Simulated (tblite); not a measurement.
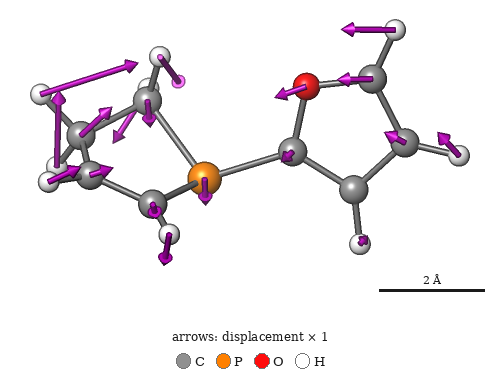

This is a relaxation of C$_{8}$H$_{9}$OP. The starting structure is drawn; purple arrows show the displacements, at their true length. The two geometries are superimposed by the best rigid fit.

The picture is a ball-and-stick view, seen at a tilt.

The calculation used GFN2-xTB geometry optimisation, gas phase (tblite 0.8.0). 

Atoms of which element are displaced furthest, and by how much?

Answer. Hydrogen: up to 2.10 Å, against 0.92 Å for carbon.

What did the optimiser do to the structure, and how much energy did it gain?

Answer. Over 121 geometry steps the energy falls by 18.1 kcal/mol. The atom that moves furthest after the best rigid fit is an H atom (2.10 Å). By element the largest moves are H 2.10 Å, C 0.92 Å, P 0.68 Å, O 0.66 Å. Some distances before and after: C–C 1.448 → 1.495 Å, C–O 1.301 → 1.340 Å, C–H 1.126 → 1.092 Å, C–P 1.856 → 1.830 Å. Among the angles between lasting bonds that change: C–P–C 111.1° → 96.4°, P–C–C 94.7° → 108.9°, C–P–C 111.2° → 99.4°. Groups turn about C–P by about 65°, C–C by about 60°, C–C by about 40°. The run took 1.1 s on 1 thread of Arm Neoverse V1, with other jobs on the host.
